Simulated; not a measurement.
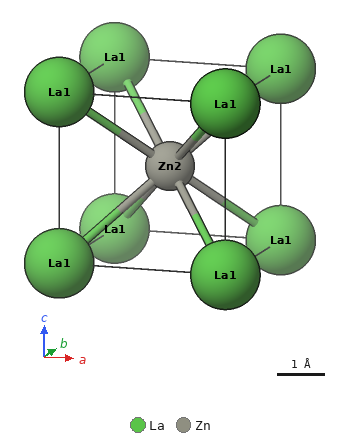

Fig. 1: The input geometry (ball-and-stick view of the cell of the calculation, seen slightly off an axis; atoms are numbered from 1 in the order of the input). An atom can appear more than once, as a periodic image.

## Single-point calculation, with input and output: LaZn

System: LaZn (Pm-3m, 2 atoms in the cell).
Method: DFT, r2SCAN, plane waves, PAW, no spin polarisation.

The structure was built on a prototype by a generator; it need not be a known phase. Figures and captions count atoms from 1; the log counts them from 0 in places.

**Log**
```
Engine: dft, aarch64-unknown-linux-gnu
Pseudopotentials: kind: paw
Pseudopotential: La, paw, valence charge 11, recommended cutoff 500 eV (meta_gga), La.paw
Pseudopotential: Zn, paw, valence charge 12, recommended cutoff 500 eV (meta_gga), Zn.paw
Functional definition: r2SCAN
  parameter k0 = 0.174
  parameter k1 = 0.065
  parameter a1 = 4.9479
  exchange = r2scan_x(k0 = k0, k1 = k1, a1 = a1)
  correlation = r2scan_c
Crystal: 2 atoms, lattice volume = 52.734 Å³
Basis set: ecut = 500 eV, 1357 PW (Γ), exchange–correlation on 120×120×120 points (64 copies of the dense FFT grid, shifted against one another)
Bands: 16, of which v1, the nominal top of the filled ones, is band 12 counted from 1 (11 counted from 0)
Symmetry: 48 space group operations
Space group: Pm-3m (ITA 221), of the structure as read, at distance tolerance 3.8e-5 Å
k-points: 56 of 1000
Non-local potential: La, projectors of the file, l = 0: 3, l = 1: 2, l = 2: 2, l = 3: 3
Non-local potential: Zn, projectors of the file, l = 0: 2, l = 1: 2, l = 2: 3, l = 3: 1
PAW form: soft (Blöchl's): semilocal exchange-correlation on the pseudo side does not see the compensation charge
PAW frozen core: La, regenerated for the run's functional (the file was generated under x = pbe(κ = 0.804, μ = 0.2195149727645171), c = pbe(β = 0.06672455060314922))
PAW frozen core: Zn, regenerated for the run's functional (the file was generated under x = pbe(κ = 0.804, μ = 0.2195149727645171), c = pbe(β = 0.06672455060314922))
PAW one-centre angular grid: La, 974 points (default); XC on 160 Gauss nodes
PAW one-centre angular grid: Zn, 590 points (default); XC on 261 of its mesh's 2673 points in the sphere
Initial density: superposition of atomic densities (neutral atoms: chi_scale 0, normalization atom), corrected by the library's trained network
Initial wavefunctions: pseudopotential atomic-orbital guess
Functional: x = r2scan, c = r2scan; τ floored in thin density (d = 2e-4 eV/Å³)
SCF iter   1: F=—  HF=-9590.959116 eV  |F-HF|=—  |Δ(HF+E_count)|=         —  Δρ=1.35e-2  dr2=9.27e-2  dr2_τ=2.60e-3  ethr=1.77e-3  ⟨swp⟩=9.5  Hψ=4828  notcnv=0
preconditioner: auto → Resta (q_TF=auto, 2.376 Å⁻¹)  ε∞=5.6  [insulator: Δε(μ)=0.055 eV  Ē_g=10.910 eV  σ=0.050 eV  W_gap=0.54  n_scr=18 (ndim 8)  ℏωp=23.4 eV  f_vac=0.000  D(μ)=1.73/eV (n_scr^D=18)  ε∞_Penn≈5.6]
SCF iter   2: F=—  HF=-9591.059910 eV  |F-HF|=—  |Δ(HF+E_count)|=   1.01e-1  Δρ=1.75e-2  dr2=1.31e-1  dr2_τ=1.03e-3  ethr=4.03e-4  ⟨swp⟩=9.3  Hψ=4088  notcnv=0  defer=8
iter 3 solved again at ethr=4.78e-6 eV; its pass at ethr=4.03e-4 eV (dr2=1.10e-3 eV) is discarded
SCF iter   3: F=—  HF=-9591.002344 eV  |F-HF|=—  |Δ(HF+E_count)|=   5.76e-2  Δρ=1.48e-3  dr2=2.50e-3  dr2_τ=6.59e-5  ethr=4.78e-6  ⟨swp⟩=6.8  Hψ=5251  notcnv=0  defer=10
eigensolver tolerance schedule calibrated: the retry pair's looser diagonalisation under-reported the residual by θ = 0.56 (0.29/decade); ethr = c·dr2/N_el runs at the constant in force after the calibration composes with the one it found (an armed cap, an earlier calibration), c = 1.2e-2
SCF iter   4: F=—  HF=-9591.001453 eV  |F-HF|=—  |Δ(HF+E_count)|=   8.91e-4  Δρ=4.86e-5  dr2=2.45e-6  dr2_τ=1.47e-8  ethr=1.28e-6  ⟨swp⟩=5.0  Hψ=2345  notcnv=0  defer=112
SCF iter   5: F=—  HF=-9591.001460 eV  |F-HF|=—  |Δ(HF+E_count)|=   6.84e-6  Δρ=9.60e-5  dr2=4.20e-6  dr2_τ=1.91e-8  ethr=1.26e-9  ⟨swp⟩=8.1  Hψ=4228  notcnv=0  defer=12
SCF iter   6: F=—  HF=-9591.001458 eV  |F-HF|=—  |Δ(HF+E_count)|=   1.61e-6  Δρ=2.47e-5  dr2=5.72e-7  dr2_τ=1.16e-8  ethr=1.26e-9  ⟨swp⟩=5.8  Hψ=3224  notcnv=0  defer=1
SCF iter   7: F=-9591.001458 eV  HF=-9591.001458 eV  |F-HF|=6.62e-9  |Δ(HF+E_count)|=   2.01e-7  Δρ=3.64e-6  dr2=6.91e-9  dr2_τ=1.26e-10  ethr=2.93e-10  ⟨swp⟩=4.6  Hψ=2367  notcnv=0  defer=1
the search or the solves at the SCF's close may have found levels that the self-consistency loop had missed (the run counts none). By its estimate they hold under 1e-12 electrons; where the run keeps them, the occupations were computed again with them
SCF 1 converged in 7 iterations: F = -9591.001458 eV  dr2 = 6.91e-9
  Residual-converged pass: ⟨swp⟩=7.0  Hψ=4227  notcnv=0  max |occ|·‖R‖ = 9.9e-9 eV (tolerance 1.0e-8 eV)  dr2=9.17e-9  dr2_τ=1.78e-10  dr2_onsite=1.99e-9  max |Δocc| = 1.7e-8
  greatest PAW one-centre occupation: 0.982 electrons in one spin orbital (limit 2), on the Zn atom at site 1 (counted from 0), in its partial waves of l = 2
```

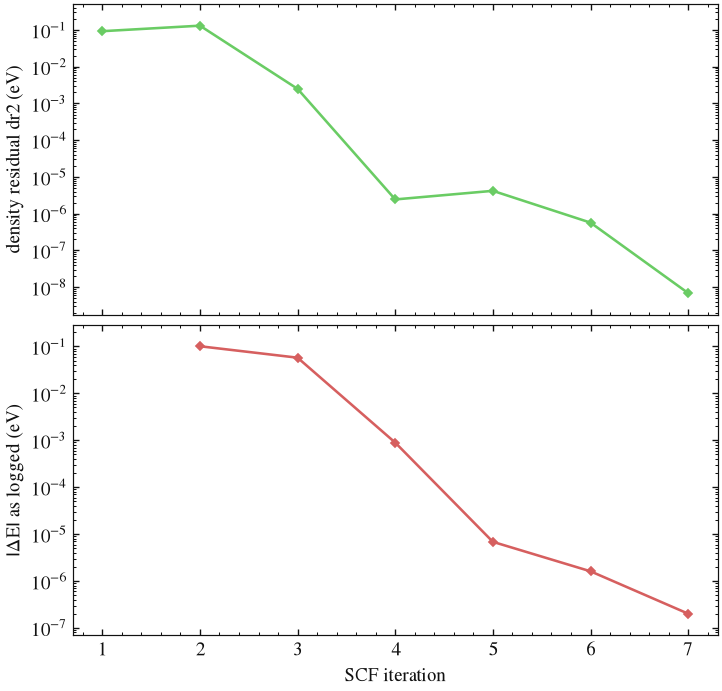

Fig. 2: Convergence of the self-consistent field: density residual dr2 and size of the energy change against the SCF iteration. The residual falls almost steadily, with no more than small rises.

```
SCF converged after 7 iterations
Stability not checked: this state was not tested for a lower state beside it, because a direct minimisation reached the state, and no test of it is asked (direct_minimisation; see scf.lower_state_search)
Free energy (F): -9591.001458 eV
Harris-Foulkes:  -9591.001458 eV  (|F-HF|=6.62e-9)
Internal energy: -9590.999218 eV  (E = F + TS)
E sigma→0 (E₀):  -9591.000338 eV
Entropy (-TS):   -0.002240 eV (-1.120 meV/atom)
Fermi energy:    10.853065 eV
--- Per-component energies (eV) ---
  E_band       = -5.867409
  E_kinetic    = 322.205493
  E_local      = -2094.124314  (includes V_loc(G=0)·N_el)
  E_nonlocal   = 705.822464
  E_hartree    = 863.604055
  E_xc         = -256.332411
  E_vxc        = -214.714030  (∫ρ·V_xc dr)
  E_paw        = -7282.003946  (= ΣΔE_a)
  E_vpaw       = -463.777131  (= ΣTr[D̂ρ^β])
  E_aug_tail   = -0.000031  (compensation charges beyond the density's cutoff)
  E_vtau       = 11.514789  (kinetic-family band-sum trace: ∫τ·v_τ [+ j·A + Jᵃ·Aᵃ] dr)
  E_ewald      = -1850.056421
  E_core_change = -0.114106  (= ΣΔE_core)
  E_smearing   = -0.002240  (= −TS)
  E_closure    = 0.000000  (closes the sum)
  Σ components = -9591.001458   (vs F -9591.001458, Δ=0.00e0)
--- Forces (eV/Å), atoms counted from 1 ---
  atom   1  La    -0.00000000    -0.00000000    -0.00000000
  atom   2  Zn     0.00000000     0.00000000     0.00000000
  max |Σ_I F_I| component: 4.14e-30 eV/Å
--- Stress (GPa, compression-positive) ---
        0.175140       0.000000       0.000000
       -0.000000       0.175140       0.000000
        0.000000       0.000000       0.175140
  P = ⅓ Tr σ = 0.1751 GPa (1.751 kbar)
--- Band table (eV; the first three rows and the last of 56) ---
  k-point 0: bands = ["-23.2035", "-6.1442", "-6.1442", "-6.1442", "3.4986", "3.4986", "3.6627", "3.6627", "3.6627", "4.4545", "10.4850", "10.4850", "12.8032", "12.8032", "12.8032", "12.9920"]
  k-point 1: bands = ["-23.1967", "-6.2332", "-6.1368", "-6.1368", "3.5033", "3.5178", "3.6625", "3.6625", "3.6638", "4.6217", "10.5280", "10.5578", "12.7047", "12.7791", "12.7791", "12.9705"]
  k-point 2: bands = ["-23.1786", "-6.4572", "-6.1174", "-6.1174", "3.5156", "3.5668", "3.6623", "3.6623", "3.6667", "5.0877", "10.5286", "10.6490", "12.5414", "12.6749", "12.6749", "12.9065"]
  k-point 55: bands = ["-22.9956", "-6.7077", "-6.7077", "-6.7077", "3.6575", "3.6575", "3.6575", "3.7733", "3.7733", "8.5384", "8.5384", "8.5384", "9.1980", "13.0337", "13.0337", "13.0337"]
```

**File rho_z.tsv**
```
# z_ang	rho[e/angstrom^3]
# format = dft-planar-average/11
# lattice	3.750000593	0.000000000	0.000000000
# lattice	0.000000000	3.750000593	0.000000000
# lattice	0.000000000	0.000000000	3.750000593
# sites	2
# site	57	0.000000000	0.000000000	0.000000000
# site	30	1.875000296	1.875000296	1.875000296
0.000000	4.486838e-1
0.125000	4.444605e-1
0.250000	4.319010e-1
0.375000	4.105748e-1
0.500000	3.786191e-1
0.625000	3.357330e-1
0.750000	2.870631e-1
0.875000	2.429555e-1
1.000000	2.145783e-1
1.125000	2.092724e-1
1.250000	2.326698e-1
1.375000	3.019674e-1
1.500000	4.576799e-1
1.625000	7.308091e-1
1.750000	1.044257e0
1.875000	1.190674e0
2.000000	1.044257e0
2.125000	7.308091e-1
2.250000	4.576799e-1
2.375000	3.019674e-1
2.500000	2.326698e-1
2.625000	2.092724e-1
2.750000	2.145783e-1
2.875000	2.429555e-1
3.000000	2.870631e-1
3.125000	3.357330e-1
3.250001	3.786191e-1
3.375001	4.105748e-1
3.500001	4.319010e-1
3.625001	4.444605e-1
```

**File v_z.tsv**
```
# z_ang	v_es[eV]	v_tot[eV]
# format = dft-planar-average/11
# xc	r2scan
# density_cutoff_ev	2000
# datasets	La=:simpson_from_first_knot:soft:shift=0	Zn=:simpson_from_first_knot:soft:shift=0
# lattice	3.750000593	0.000000000	0.000000000
# lattice	0.000000000	3.750000593	0.000000000
# lattice	0.000000000	0.000000000	3.750000593
# sites	2
# site	57	0.000000000	0.000000000	0.000000000
# site	30	1.875000296	1.875000296	1.875000296
0.000000	3.917700e-1	-1.112457e1
0.125000	4.168784e-1	-1.108959e1
0.250000	6.012862e-1	-1.079688e1
0.375000	1.156554e0	-1.005783e1
0.500000	2.200762e0	-8.837644e0
0.625000	3.684843e0	-7.154647e0
0.750000	5.380581e0	-5.082622e0
0.875000	6.930618e0	-3.171340e0
1.000000	7.858338e0	-1.991865e0
1.125000	8.052927e0	-1.590218e0
1.250000	7.803450e0	-1.945994e0
1.375000	7.347149e0	-2.726366e0
1.500000	6.822832e0	-3.748627e0
1.625000	6.340086e0	-4.585886e0
1.750000	6.008573e0	-5.154503e0
1.875000	5.891007e0	-5.483382e0
2.000000	6.008573e0	-5.154503e0
2.125000	6.340086e0	-4.585886e0
2.250000	6.822832e0	-3.748627e0
2.375000	7.347149e0	-2.726366e0
2.500000	7.803450e0	-1.945994e0
2.625000	8.052927e0	-1.590218e0
2.750000	7.858338e0	-1.991865e0
2.875000	6.930618e0	-3.171340e0
3.000000	5.380581e0	-5.082622e0
3.125000	3.684843e0	-7.154647e0
3.250001	2.200762e0	-8.837644e0
3.375001	1.156554e0	-1.005783e1
3.500001	6.012862e-1	-1.079688e1
3.625001	4.168784e-1	-1.108959e1
```

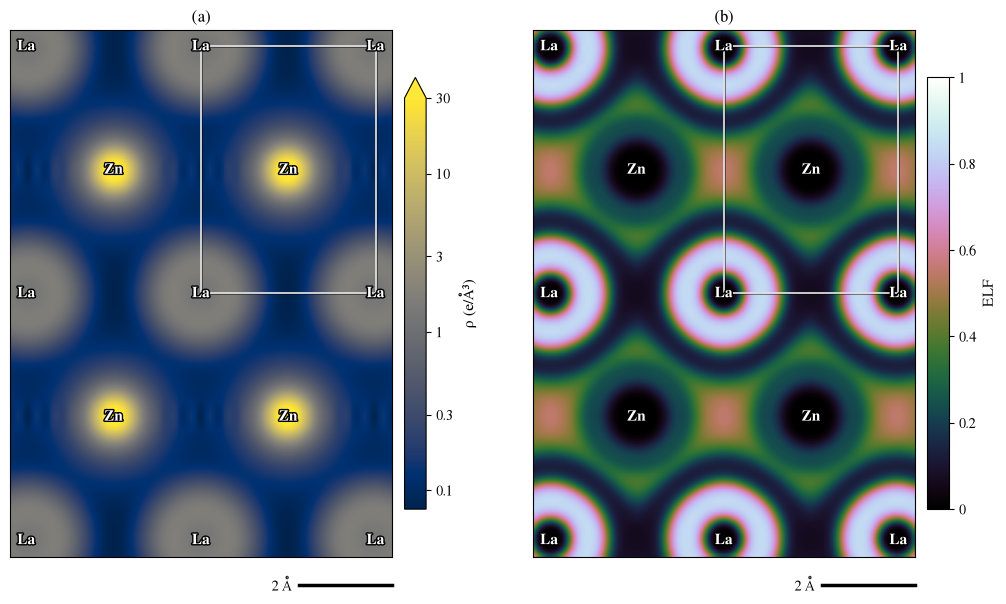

Fig. 3: (a) valence charge density (pseudo); (b) ELF on the (11̄0) plane of the conventional cell. The section cuts through La and Zn sites. La–Zn (3.25 Å): ρ is about 0.14 e/Å³ halfway; the ELF is about 0.15 at the midpoint; no shared electron pair. Away from the nuclei the density in this plane falls to 0.08 e/Å³ at its lowest. The strong features right at La lie inside the PAW spheres (semicore, d or f shells) and say nothing about bonding. In a PAW calculation such maps are meaningful between the atoms, not at the nuclei.

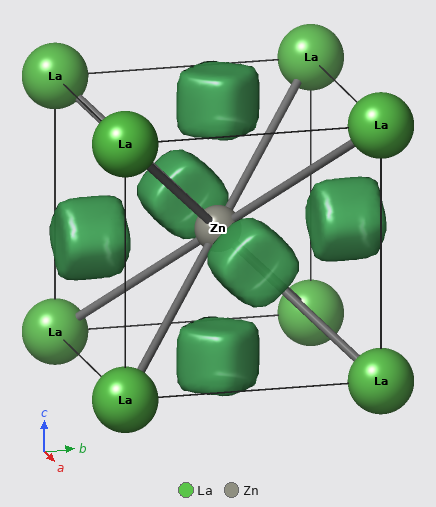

Fig. 4: Isosurface of the electron localisation function at 0.45 (green), seen slightly off an axis. Only the valence region is drawn (cores and ρ < 0.01 e/Å³ removed). Sticks mark near contacts. The outline is the cell set on symmetry axes. Along the contacts the grid gives the following. La–Zn (3.25 Å): the ELF is about 0.15 at the midpoint (no shared electron pair).

The run was set up as follows.

**Input file**
```yaml
crystal:
  lattice:
    - [3.7500005926, 0.0, 0.0]
    - [0.0, 3.7500005926, 0.0]
    - [0.0, 0.0, 3.7500005926]
  atoms:
    - { symbol: La, position: [0.0, 0.0, 0.0] }
    - { symbol: Zn, position: [0.5, 0.5, 0.5] }
basis:
  ecutwfc: 500
  ecutrho_ratio: 4
kpoints:
  mp_grid: { grid: [10, 10, 10] }
hamiltonian:
  xc: r2scan
scf:
  occupations: { method: gaussian, width: 0.05 }
  algorithm: direct_min
output:
  forces: true
  stress: true
  write_density: true
  write_potential: true
  elf: true
  volumetric_format: npy
```

Command:
```bash
dft run input.yaml --threads 4 --pin off --max-ram 9216MiB --backend cpu --events-out ev --progress --plain --runs-dir out
```

**Results in brief**

| quantity | value |
| --- | --- |
| outcome | converged |
| space group (tolerance 0.01 Å) | Pm-3m (221) |
| electrons treated | 23 |
| free energy | −9591.0015 eV |
| Fermi energy | 10.853 eV |
| pressure | 0.18 GPa |
| largest force (length of the vector) | under 0.001 eV/Å |
| hardware | 4 threads of Arm Neoverse V1, 24 GiB of memory available, shared host |
| wall time | 7.7 s (CPU time 29 s) |
| peak memory | 0.53 GiB |

**Notes**

Settings chosen away from the usual ones: scf.algorithm = "direct_min".
